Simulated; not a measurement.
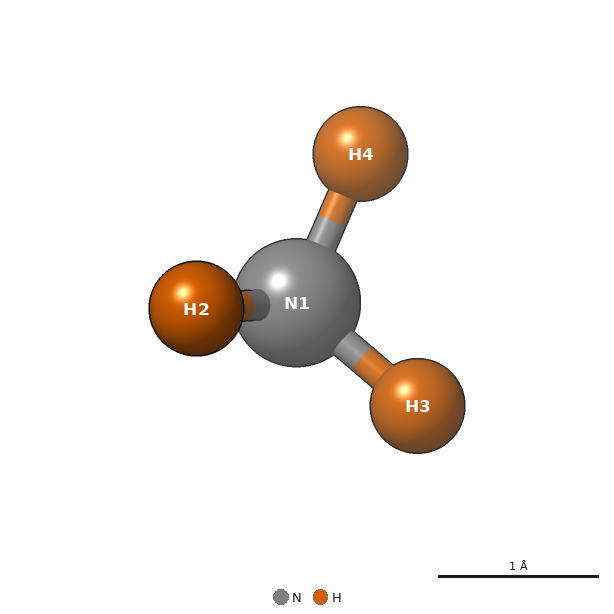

Orthographic view. Atoms fade into the background with distance from the viewer. Computed geometry: PBE0-D4/def2-TZVP optimisation. No frequency run is at hand to confirm it as a minimum.

Write a Z-matrix (Å, degrees) in the order of the atom numbers, with these reference atoms: 2 to 1; 3 to 1, 2; 4 to 1, 3, 2.

```
N  
H    1   1.013
H    1   1.013   2   107.1
H    1   1.013   3   107.1   2   114.6
```

Timing: the PBE0-D4/def2-TZVP relaxation behind this (4 atoms in its input) took 0.9 s on 2 threads of Intel Xeon Platinum 8375C. The host was shared with other jobs. The program was a development build.
